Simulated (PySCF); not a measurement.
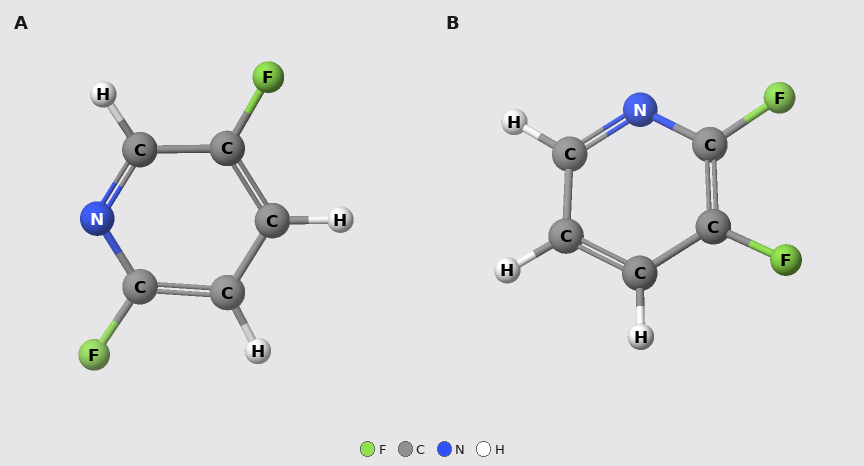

2 stationary structures of one formula. Geometries: GFN2-xTB. Electronic energies: CAM-B3LYP/def2-SVPD (PySCF 2.14.0), without zero-point energy. No frequency run is at hand to confirm each as a minimum.

### How are they related?

They are constitutional isomers of C5H3F2N: A `Fc1ccc(F)nc1`, B `Fc1cccnc1F`.

### Which is lowest in energy, and by how much?

A is lowest; B lies 9.7 kJ/mol above it.

Of two timed runs behind this (TDDFT CAM-B3LYP/def2-SVPD; inputs of 11 atoms), the shorter took 30 s of wall time and the longer 36 s, on one thread (processor not recorded).
